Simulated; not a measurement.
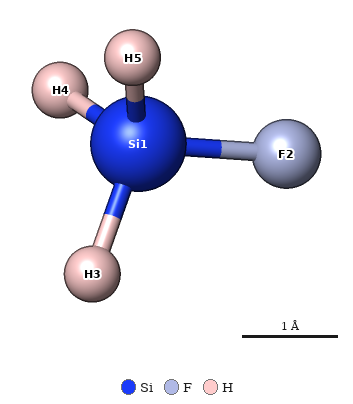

**Figure 1.** The starting structure (ball-and-stick view, seen at a tilt; atoms are numbered from 1 in the order of the input). Bond lengths as drawn: F–Si 1.64 Å and H–Si 1.50 Å.

**SiH$_{3}$F: molecular dynamics (part 1 of 4)**

System: SiH$_{3}$F.
Method: RKS PBE/def2-SVP.

It belongs to a series of runs on one base structure; here: dynamics from the start. Figures and captions count atoms from 1; the log counts them from 0 in places.

### Input file
```yaml
crystal:
  periodic: [false, false, false]
  atoms:
    - { symbol: Si, position_ang: [0.000284, 0.0, -0.01244] }
    - { symbol: F, position_ang: [0.000105, 0.0, 1.626514] }
    - { symbol: H, position_ang: [1.421932, 0.0, -0.494046] }
    - { symbol: H, position_ang: [-0.710461, 1.231125, -0.494315] }
    - { symbol: H, position_ang: [-0.710461, -1.231125, -0.494315] }
basis:
  gaussian: { orbitals: def2-SVP }
hamiltonian:
  xc: pbe
md:
  timestep: 0.5
  n_steps: 250
  ensemble: nvt_nose_hoover
  temperature: 200.0
  initial_velocities: maxwell_boltzmann
  seed: 634896
  nose_hoover: { tau: 300.0, chain_length: 1 }
```

Hardware: 1 thread of Arm Neoverse V1, 24 GiB of memory available, shared host.

Run as:
```bash
dft run input.yaml --threads 1 --pin off --max-ram 2048MiB --backend cpu --events-out ev --progress --plain --runs-dir out
```

### Log
```
Engine: dft, aarch64-unknown-linux-gnu
Functional definition: PBE
  parameter kappa = 0.804
  parameter beta = 0.06672455060314922
  exchange = pbe_x(kappa = kappa, mu = beta*pi^2/3)
  correlation = pbe_c(beta = beta)
518 factors; their error is unknown
mean field evaluation 1: about -10631.3528 eV, gradient 2.9e1 eV
mean field evaluation 2: about -10627.4443 eV, gradient 6.0e1 eV
mean field evaluation 4: about -10632.8396 eV, gradient 7.0e-1 eV
mean field evaluation 8: about -10632.7987 eV, gradient 7.9e-2 eV
mean field -10632.79872023 eV, -390.7481457986 hartree, gradient 2.5e-5 eV, S^2 0.000000; 0 other end points of the search recorded, 0 dependent functions left out
the calculation of the forces begins
reference -10632.79874706 eV, -390.7481467845 hartree; 13, 13 occupied and 34, 34 virtual orbitals, 518 factors
md step     0: t =     0.00 fs  T =   200.0 K  F+E_penalty+E_count = -10632.79872023 eV  E_kin = 0.077556 eV  conserved = -10632.72116423 eV  (23 SCF iters)
these checks for a lower state are left out or cut short: starts, cluster_reference, orbital_swaps, neighbouring_geometries, increment
518 factors; their error is unknown
mean field evaluation 16: about -10632.8387 eV, gradient 4.0e-1 eV
mean field -10632.79709601 eV, -390.7480861097 hartree, gradient 1.1e-5 eV, S^2 0.000000; 0 other end points of the search recorded, 0 dependent functions left out
the calculation of the forces begins
reference -10632.79712286 eV, -390.7480870962 hartree; 13, 13 occupied and 34, 34 virtual orbitals, 518 factors
md step     1: t =     0.50 fs  T =   195.9 K  F+E_penalty+E_count = -10632.79709601 eV  E_kin = 0.075950 eV  conserved = -10632.72114618 eV  (25 SCF iters)
[... from here on the SCF iterations and repeated set-up lines of each step are left out, up to the last step ...]
md step     2: t =     1.00 fs  T =   184.2 K  F+E_penalty+E_count = -10632.79253681 eV  E_kin = 0.071434 eV  conserved = -10632.72110282 eV  (25 SCF iters)
md step     3: t =     1.50 fs  T =   166.8 K  F+E_penalty+E_count = -10632.78571345 eV  E_kin = 0.064670 eV  conserved = -10632.72104324 eV  (25 SCF iters)
md step     4: t =     2.00 fs  T =   145.9 K  F+E_penalty+E_count = -10632.77755814 eV  E_kin = 0.056581 eV  conserved = -10632.72097700 eV  (25 SCF iters)
md step     5: t =     2.50 fs  T =   124.3 K  F+E_penalty+E_count = -10632.76911441 eV  E_kin = 0.048201 eV  conserved = -10632.72091364 eV  (26 SCF iters)
md step     6: t =     3.00 fs  T =   104.5 K  F+E_penalty+E_count = -10632.76138505 eV  E_kin = 0.040524 eV  conserved = -10632.72086152 eV  (26 SCF iters)
md step     7: t =     3.50 fs  T =    88.6 K  F+E_penalty+E_count = -10632.75519805 eV  E_kin = 0.034372 eV  conserved = -10632.72082689 eV  (26 SCF iters)
md step     8: t =     4.00 fs  T =    78.1 K  F+E_penalty+E_count = -10632.75110466 eV  E_kin = 0.030292 eV  conserved = -10632.72081355 eV  (19 SCF iters)
md step     9: t =     4.50 fs  T =    73.5 K  F+E_penalty+E_count = -10632.74931818 eV  E_kin = 0.028497 eV  conserved = -10632.72082248 eV  (19 SCF iters)
md step    10: t =     5.00 fs  T =    74.4 K  F+E_penalty+E_count = -10632.74969761 eV  E_kin = 0.028848 eV  conserved = -10632.72085192 eV  (19 SCF iters)
md step    11: t =     5.50 fs  T =    79.6 K  F+E_penalty+E_count = -10632.75177621 eV  E_kin = 0.030881 eV  conserved = -10632.72089782 eV  (26 SCF iters)
md step    12: t =     6.00 fs  T =    87.4 K  F+E_penalty+E_count = -10632.75483012 eV  E_kin = 0.033880 eV  conserved = -10632.72095362 eV  (25 SCF iters)
md step    13: t =     6.50 fs  T =    95.4 K  F+E_penalty+E_count = -10632.75798197 eV  E_kin = 0.036975 eV  conserved = -10632.72101115 eV  (25 SCF iters)
md step    14: t =     7.00 fs  T =   101.3 K  F+E_penalty+E_count = -10632.76032954 eV  E_kin = 0.039273 eV  conserved = -10632.72106186 eV  (24 SCF iters)
md step    15: t =     7.50 fs  T =   103.1 K  F+E_penalty+E_count = -10632.76108576 eV  E_kin = 0.039996 eV  conserved = -10632.72109706 eV  (25 SCF iters)
md step    16: t =     8.00 fs  T =    99.6 K  F+E_penalty+E_count = -10632.75971557 eV  E_kin = 0.038615 eV  conserved = -10632.72110848 eV  (25 SCF iters)
md step    17: t =     8.50 fs  T =    90.2 K  F+E_penalty+E_count = -10632.75605469 eV  E_kin = 0.034971 eV  conserved = -10632.72109387 eV  (25 SCF iters)
md step    18: t =     9.00 fs  T =    75.6 K  F+E_penalty+E_count = -10632.75037050 eV  E_kin = 0.029330 eV  conserved = -10632.72105118 eV  (25 SCF iters)
md step    19: t =     9.50 fs  T =    57.7 K  F+E_penalty+E_count = -10632.74336717 eV  E_kin = 0.022394 eV  conserved = -10632.72098599 eV  (21 SCF iters)
md step    20: t =    10.00 fs  T =    39.2 K  F+E_penalty+E_count = -10632.73609736 eV  E_kin = 0.015202 eV  conserved = -10632.72090880 eV  (26 SCF iters)
md step    21: t =    10.50 fs  T =    23.1 K  F+E_penalty+E_count = -10632.72979343 eV  E_kin = 0.008973 eV  conserved = -10632.72083432 eV  (20 SCF iters)
md step    22: t =    11.00 fs  T =    12.6 K  F+E_penalty+E_count = -10632.72563739 eV  E_kin = 0.004874 eV  conserved = -10632.72077810 eV  (19 SCF iters)
md step    23: t =    11.50 fs  T =     9.7 K  F+E_penalty+E_count = -10632.72451738 eV  E_kin = 0.003779 eV  conserved = -10632.72075287 eV  (16 SCF iters)
md step    24: t =    12.00 fs  T =    15.7 K  F+E_penalty+E_count = -10632.72682953 eV  E_kin = 0.006079 eV  conserved = -10632.72076520 eV  (16 SCF iters)
md step    25: t =    12.50 fs  T =    29.9 K  F+E_penalty+E_count = -10632.73237867 eV  E_kin = 0.011581 eV  conserved = -10632.72081317 eV  (19 SCF iters)
md step    26: t =    13.00 fs  T =    50.4 K  F+E_penalty+E_count = -10632.74040817 eV  E_kin = 0.019538 eV  conserved = -10632.72088687 eV  (19 SCF iters)
md step    27: t =    13.50 fs  T =    74.3 K  F+E_penalty+E_count = -10632.74975239 eV  E_kin = 0.028800 eV  conserved = -10632.72097142 eV  (25 SCF iters)
md step    28: t =    14.00 fs  T =    98.1 K  F+E_penalty+E_count = -10632.75906967 eV  E_kin = 0.038041 eV  conserved = -10632.72105034 eV  (25 SCF iters)
md step    29: t =    14.50 fs  T =   118.7 K  F+E_penalty+E_count = -10632.76709762 eV  E_kin = 0.046014 eV  conserved = -10632.72110919 eV  (25 SCF iters)
md step    30: t =    15.00 fs  T =   133.5 K  F+E_penalty+E_count = -10632.77287455 eV  E_kin = 0.051764 eV  conserved = -10632.72114051 eV  (25 SCF iters)
md step    31: t =    15.50 fs  T =   141.2 K  F+E_penalty+E_count = -10632.77587705 eV  E_kin = 0.054771 eV  conserved = -10632.72114089 eV  (25 SCF iters)
md step    32: t =    16.00 fs  T =   141.8 K  F+E_penalty+E_count = -10632.77607112 eV  E_kin = 0.054997 eV  conserved = -10632.72111404 eV  (24 SCF iters)
md step    33: t =    16.50 fs  T =   136.3 K  F+E_penalty+E_count = -10632.77386794 eV  E_kin = 0.052848 eV  conserved = -10632.72106514 eV  (25 SCF iters)
md step    34: t =    17.00 fs  T =   126.5 K  F+E_penalty+E_count = -10632.77002225 eV  E_kin = 0.049068 eV  conserved = -10632.72100442 eV  (25 SCF iters)
md step    35: t =    17.50 fs  T =   115.0 K  F+E_penalty+E_count = -10632.76548198 eV  E_kin = 0.044596 eV  conserved = -10632.72094163 eV  (26 SCF iters)
md step    36: t =    18.00 fs  T =   104.2 K  F+E_penalty+E_count = -10632.76123131 eV  E_kin = 0.040405 eV  conserved = -10632.72088630 eV  (26 SCF iters)
md step    37: t =    18.50 fs  T =    96.3 K  F+E_penalty+E_count = -10632.75814174 eV  E_kin = 0.037359 eV  conserved = -10632.72084606 eV  (26 SCF iters)
md step    38: t =    19.00 fs  T =    93.1 K  F+E_penalty+E_count = -10632.75685147 eV  E_kin = 0.036093 eV  conserved = -10632.72082569 eV  (22 SCF iters)
md step    39: t =    19.50 fs  T =    95.2 K  F+E_penalty+E_count = -10632.75768461 eV  E_kin = 0.036929 eV  conserved = -10632.72082740 eV  (19 SCF iters)
md step    40: t =    20.00 fs  T =   102.7 K  F+E_penalty+E_count = -10632.76061426 eV  E_kin = 0.039840 eV  conserved = -10632.72085062 eV  (26 SCF iters)
md step    41: t =    20.50 fs  T =   114.7 K  F+E_penalty+E_count = -10632.76527114 eV  E_kin = 0.044460 eV  conserved = -10632.72089219 eV  (25 SCF iters)
md step    42: t =    21.00 fs  T =   129.3 K  F+E_penalty+E_count = -10632.77099467 eV  E_kin = 0.050134 eV  conserved = -10632.72094694 eV  (25 SCF iters)
md step    43: t =    21.50 fs  T =   144.4 K  F+E_penalty+E_count = -10632.77691915 eV  E_kin = 0.056005 eV  conserved = -10632.72100734 eV  (25 SCF iters)
md step    44: t =    22.00 fs  T =   157.6 K  F+E_penalty+E_count = -10632.78209047 eV  E_kin = 0.061126 eV  conserved = -10632.72106528 eV  (25 SCF iters)
md step    45: t =    22.50 fs  T =   166.6 K  F+E_penalty+E_count = -10632.78559918 eV  E_kin = 0.064595 eV  conserved = -10632.72111202 eV  (24 SCF iters)
md step    46: t =    23.00 fs  T =   169.4 K  F+E_penalty+E_count = -10632.78671952 eV  E_kin = 0.065697 eV  conserved = -10632.72113855 eV  (24 SCF iters)
md step    47: t =    23.50 fs  T =   165.1 K  F+E_penalty+E_count = -10632.78504250 eV  E_kin = 0.064026 eV  conserved = -10632.72114066 eV  (25 SCF iters)
md step    48: t =    24.00 fs  T =   153.7 K  F+E_penalty+E_count = -10632.78056672 eV  E_kin = 0.059585 eV  conserved = -10632.72111365 eV  (25 SCF iters)
md step    49: t =    24.50 fs  T =   136.2 K  F+E_penalty+E_count = -10632.77374685 eV  E_kin = 0.052827 eV  conserved = -10632.72105980 eV  (25 SCF iters)
md step    50: t =    25.00 fs  T =   115.1 K  F+E_penalty+E_count = -10632.76545762 eV  E_kin = 0.044617 eV  conserved = -10632.72098644 eV  (25 SCF iters)
md step    51: t =    25.50 fs  T =    93.1 K  F+E_penalty+E_count = -10632.75687474 eV  E_kin = 0.036120 eV  conserved = -10632.72090589 eV  (25 SCF iters)
md step    52: t =    26.00 fs  T =    73.8 K  F+E_penalty+E_count = -10632.74927825 eV  E_kin = 0.028600 eV  conserved = -10632.72083367 eV  (25 SCF iters)
md step    53: t =    26.50 fs  T =    59.8 K  F+E_penalty+E_count = -10632.74381092 eV  E_kin = 0.023185 eV  conserved = -10632.72078460 eV  (26 SCF iters)
md step    54: t =    27.00 fs  T =    53.2 K  F+E_penalty+E_count = -10632.74124597 eV  E_kin = 0.020639 eV  conserved = -10632.72076946 eV  (18 SCF iters)
md step    55: t =    27.50 fs  T =    54.7 K  F+E_penalty+E_count = -10632.74182182 eV  E_kin = 0.021196 eV  conserved = -10632.72079148 eV  (19 SCF iters)
md step    56: t =    28.00 fs  T =    63.2 K  F+E_penalty+E_count = -10632.74519146 eV  E_kin = 0.024515 eV  conserved = -10632.72084564 eV  (19 SCF iters)
md step    57: t =    28.50 fs  T =    76.7 K  F+E_penalty+E_count = -10632.75050058 eV  E_kin = 0.029754 eV  conserved = -10632.72091975 eV  (23 SCF iters)
md step    58: t =    29.00 fs  T =    92.2 K  F+E_penalty+E_count = -10632.75657487 eV  E_kin = 0.035755 eV  conserved = -10632.72099821 eV  (25 SCF iters)
md step    59: t =    29.50 fs  T =   106.5 K  F+E_penalty+E_count = -10632.76216442 eV  E_kin = 0.041283 eV  conserved = -10632.72106545 eV  (25 SCF iters)
md step    60: t =    30.00 fs  T =   116.7 K  F+E_penalty+E_count = -10632.76618600 eV  E_kin = 0.045268 eV  conserved = -10632.72110930 eV  (25 SCF iters)
md step    61: t =    30.50 fs  T =   121.2 K  F+E_penalty+E_count = -10632.76791215 eV  E_kin = 0.046987 eV  conserved = -10632.72112449 eV  (25 SCF iters)
md step    62: t =    31.00 fs  T =   119.1 K  F+E_penalty+E_count = -10632.76707034 eV  E_kin = 0.046167 eV  conserved = -10632.72111060 eV  (25 SCF iters)
md step    63: t =    31.50 fs  T =   110.9 K  F+E_penalty+E_count = -10632.76385339 eV  E_kin = 0.042996 eV  conserved = -10632.72107210 eV  (25 SCF iters)
md step    64: t =    32.00 fs  T =    98.1 K  F+E_penalty+E_count = -10632.75884917 eV  E_kin = 0.038054 eV  conserved = -10632.72101634 eV  (25 SCF iters)
md step    65: t =    32.50 fs  T =    83.0 K  F+E_penalty+E_count = -10632.75291771 eV  E_kin = 0.032192 eV  conserved = -10632.72095374 eV  (26 SCF iters)
md step    66: t =    33.00 fs  T =    68.0 K  F+E_penalty+E_count = -10632.74703664 eV  E_kin = 0.026376 eV  conserved = -10632.72089382 eV  (26 SCF iters)
md step    67: t =    33.50 fs  T =    55.5 K  F+E_penalty+E_count = -10632.74214808 eV  E_kin = 0.021541 eV  conserved = -10632.72084480 eV  (20 SCF iters)
md step    68: t =    34.00 fs  T =    47.6 K  F+E_penalty+E_count = -10632.73902395 eV  E_kin = 0.018452 eV  conserved = -10632.72081338 eV  (20 SCF iters)
md step    69: t =    34.50 fs  T =    45.4 K  F+E_penalty+E_count = -10632.73816247 eV  E_kin = 0.017604 eV  conserved = -10632.72080304 eV  (20 SCF iters)
md step    70: t =    35.00 fs  T =    49.4 K  F+E_penalty+E_count = -10632.73972852 eV  E_kin = 0.019162 eV  conserved = -10632.72081471 eV  (19 SCF iters)
md step    71: t =    35.50 fs  T =    59.2 K  F+E_penalty+E_count = -10632.74353792 eV  E_kin = 0.022943 eV  conserved = -10632.72084676 eV  (20 SCF iters)
md step    72: t =    36.00 fs  T =    73.4 K  F+E_penalty+E_count = -10632.74908464 eV  E_kin = 0.028447 eV  conserved = -10632.72089474 eV  (19 SCF iters)
md step    73: t =    36.50 fs  T =    90.1 K  F+E_penalty+E_count = -10632.75560872 eV  E_kin = 0.034920 eV  conserved = -10632.72095292 eV  (26 SCF iters)
md step    74: t =    37.00 fs  T =   106.9 K  F+E_penalty+E_count = -10632.76219378 eV  E_kin = 0.041452 eV  conserved = -10632.72101345 eV  (25 SCF iters)
md step    75: t =    37.50 fs  T =   121.5 K  F+E_penalty+E_count = -10632.76789016 eV  E_kin = 0.047104 eV  conserved = -10632.72106781 eV  (25 SCF iters)
md step    76: t =    38.00 fs  T =   131.6 K  F+E_penalty+E_count = -10632.77185025 eV  E_kin = 0.051035 eV  conserved = -10632.72110771 eV  (25 SCF iters)
md step    77: t =    38.50 fs  T =   135.7 K  F+E_penalty+E_count = -10632.77346175 eV  E_kin = 0.052640 eV  conserved = -10632.72112530 eV  (23 SCF iters)
md step    78: t =    39.00 fs  T =   133.2 K  F+E_penalty+E_count = -10632.77246503 eV  E_kin = 0.051663 eV  conserved = -10632.72111665 eV  (25 SCF iters)
md step    79: t =    39.50 fs  T =   124.5 K  F+E_penalty+E_count = -10632.76902433 eV  E_kin = 0.048270 eV  conserved = -10632.72108034 eV  (25 SCF iters)
md step    80: t =    40.00 fs  T =   111.0 K  F+E_penalty+E_count = -10632.76373956 eV  E_kin = 0.043055 eV  conserved = -10632.72102058 eV  (25 SCF iters)
md step    81: t =    40.50 fs  T =    95.3 K  F+E_penalty+E_count = -10632.75757529 eV  E_kin = 0.036973 eV  conserved = -10632.72094694 eV  (25 SCF iters)
md step    82: t =    41.00 fs  T =    80.4 K  F+E_penalty+E_count = -10632.75170716 eV  E_kin = 0.031187 eV  conserved = -10632.72087310 eV  (26 SCF iters)
md step    83: t =    41.50 fs  T =    69.2 K  F+E_penalty+E_count = -10632.74730516 eV  E_kin = 0.026850 eV  conserved = -10632.72081446 eV  (25 SCF iters)
md step    84: t =    42.00 fs  T =    64.2 K  F+E_penalty+E_count = -10632.74529534 eV  E_kin = 0.024877 eV  conserved = -10632.72078386 eV  (18 SCF iters)
md step    85: t =    42.50 fs  T =    66.4 K  F+E_penalty+E_count = -10632.74615895 eV  E_kin = 0.025742 eV  conserved = -10632.72078861 eV  (19 SCF iters)
md step    86: t =    43.00 fs  T =    75.7 K  F+E_penalty+E_count = -10632.74982127 eV  E_kin = 0.029371 eV  conserved = -10632.72082789 eV  (25 SCF iters)
md step    87: t =    43.50 fs  T =    90.7 K  F+E_penalty+E_count = -10632.75566446 eV  E_kin = 0.035157 eV  conserved = -10632.72089289 eV  (25 SCF iters)
md step    88: t =    44.00 fs  T =   108.5 K  F+E_penalty+E_count = -10632.76266209 eV  E_kin = 0.042088 eV  conserved = -10632.72096990 eV  (25 SCF iters)
md step    89: t =    44.50 fs  T =   126.3 K  F+E_penalty+E_count = -10632.76959632 eV  E_kin = 0.048961 eV  conserved = -10632.72104250 eV  (24 SCF iters)
md step    90: t =    45.00 fs  T =   140.9 K  F+E_penalty+E_count = -10632.77530561 eV  E_kin = 0.054629 eV  conserved = -10632.72109690 eV  (25 SCF iters)
md step    91: t =    45.50 fs  T =   150.1 K  F+E_penalty+E_count = -10632.77890104 eV  E_kin = 0.058210 eV  conserved = -10632.72112535 eV  (25 SCF iters)
md step    92: t =    46.00 fs  T =   152.7 K  F+E_penalty+E_count = -10632.77990542 eV  E_kin = 0.059231 eV  conserved = -10632.72112403 eV  (25 SCF iters)
md step    93: t =    46.50 fs  T =   148.7 K  F+E_penalty+E_count = -10632.77830779 eV  E_kin = 0.057676 eV  conserved = -10632.72109670 eV  (25 SCF iters)
md step    94: t =    47.00 fs  T =   139.1 K  F+E_penalty+E_count = -10632.77452205 eV  E_kin = 0.053953 eV  conserved = -10632.72104831 eV  (25 SCF iters)
md step    95: t =    47.50 fs  T =   125.8 K  F+E_penalty+E_count = -10632.76928913 eV  E_kin = 0.048793 eV  conserved = -10632.72098893 eV  (25 SCF iters)
md step    96: t =    48.00 fs  T =   111.2 K  F+E_penalty+E_count = -10632.76353030 eV  E_kin = 0.043106 eV  conserved = -10632.72092834 eV  (23 SCF iters)
md step    97: t =    48.50 fs  T =    97.6 K  F+E_penalty+E_count = -10632.75819372 eV  E_kin = 0.037833 eV  conserved = -10632.72087549 eV  (25 SCF iters)
md step    98: t =    49.00 fs  T =    87.2 K  F+E_penalty+E_count = -10632.75411155 eV  E_kin = 0.033799 eV  conserved = -10632.72083717 eV  (26 SCF iters)
md step    99: t =    49.50 fs  T =    81.5 K  F+E_penalty+E_count = -10632.75188719 eV  E_kin = 0.031602 eV  conserved = -10632.72081838 eV  (24 SCF iters)
md step   100: t =    50.00 fs  T =    81.3 K  F+E_penalty+E_count = -10632.75181975 eV  E_kin = 0.031541 eV  conserved = -10632.72082073 eV  (25 SCF iters)
md step   101: t =    50.50 fs  T =    86.6 K  F+E_penalty+E_count = -10632.75387403 eV  E_kin = 0.033582 eV  conserved = -10632.72084341 eV  (25 SCF iters)
md step   102: t =    51.00 fs  T =    96.4 K  F+E_penalty+E_count = -10632.75769232 eV  E_kin = 0.037370 eV  conserved = -10632.72088328 eV  (25 SCF iters)
md step   103: t =    51.50 fs  T =   109.0 K  F+E_penalty+E_count = -10632.76264496 eV  E_kin = 0.042282 eV  conserved = -10632.72093543 eV  (25 SCF iters)
md step   104: t =    52.00 fs  T =   122.5 K  F+E_penalty+E_count = -10632.76791214 eV  E_kin = 0.047505 eV  conserved = -10632.72099277 eV  (25 SCF iters)
md step   105: t =    52.50 fs  T =   134.5 K  F+E_penalty+E_count = -10632.77259300 eV  E_kin = 0.052145 eV  conserved = -10632.72104781 eV  (25 SCF iters)
md step   106: t =    53.00 fs  T =   142.7 K  F+E_penalty+E_count = -10632.77582901 eV  E_kin = 0.055352 eV  conserved = -10632.72109241 eV  (25 SCF iters)
md step   107: t =    53.50 fs  T =   145.6 K  F+E_penalty+E_count = -10632.77693371 eV  E_kin = 0.056447 eV  conserved = -10632.72111850 eV  (25 SCF iters)
md step   108: t =    54.00 fs  T =   141.9 K  F+E_penalty+E_count = -10632.77551528 eV  E_kin = 0.055042 eV  conserved = -10632.72112088 eV  (25 SCF iters)
md step   109: t =    54.50 fs  T =   131.9 K  F+E_penalty+E_count = -10632.77156623 eV  E_kin = 0.051134 eV  conserved = -10632.72109630 eV  (25 SCF iters)
md step   110: t =    55.00 fs  T =   116.4 K  F+E_penalty+E_count = -10632.76550551 eV  E_kin = 0.045137 eV  conserved = -10632.72104626 eV  (25 SCF iters)
md step   111: t =    55.50 fs  T =    97.6 K  F+E_penalty+E_count = -10632.75814785 eV  E_kin = 0.037860 eV  conserved = -10632.72097803 eV  (26 SCF iters)
md step   112: t =    56.00 fs  T =    78.4 K  F+E_penalty+E_count = -10632.75058937 eV  E_kin = 0.030387 eV  conserved = -10632.72090317 eV  (26 SCF iters)
md step   113: t =    56.50 fs  T =    61.6 K  F+E_penalty+E_count = -10632.74402092 eV  E_kin = 0.023894 eV  conserved = -10632.72083630 eV  (26 SCF iters)
md step   114: t =    57.00 fs  T =    50.1 K  F+E_penalty+E_count = -10632.73949814 eV  E_kin = 0.019422 eV  conserved = -10632.72079197 eV  (20 SCF iters)
md step   115: t =    57.50 fs  T =    45.5 K  F+E_penalty+E_count = -10632.73771910 eV  E_kin = 0.017660 eV  conserved = -10632.72078017 eV  (23 SCF iters)
md step   116: t =    58.00 fs  T =    48.5 K  F+E_penalty+E_count = -10632.73886920 eV  E_kin = 0.018793 eV  conserved = -10632.72080375 eV  (20 SCF iters)
md step   117: t =    58.50 fs  T =    57.9 K  F+E_penalty+E_count = -10632.74257635 eV  E_kin = 0.022453 eV  conserved = -10632.72085730 eV  (20 SCF iters)
md step   118: t =    59.00 fs  T =    71.7 K  F+E_penalty+E_count = -10632.74799264 eV  E_kin = 0.027806 eV  conserved = -10632.72092922 eV  (25 SCF iters)
md step   119: t =    59.50 fs  T =    87.0 K  F+E_penalty+E_count = -10632.75397881 eV  E_kin = 0.033727 eV  conserved = -10632.72100393 eV  (25 SCF iters)
md step   120: t =    60.00 fs  T =   100.7 K  F+E_penalty+E_count = -10632.75934479 eV  E_kin = 0.039043 eV  conserved = -10632.72106584 eV  (25 SCF iters)
md step   121: t =    60.50 fs  T =   110.3 K  F+E_penalty+E_count = -10632.76308726 eV  E_kin = 0.042761 eV  conserved = -10632.72110469 eV  (24 SCF iters)
```

Timing: the PBE/def2-SVP dynamics run behind this (5 atoms in its input) took 3.2 min (wall time) on one thread of Arm Neoverse V1. The machine was shared with other jobs. The program was a development build.
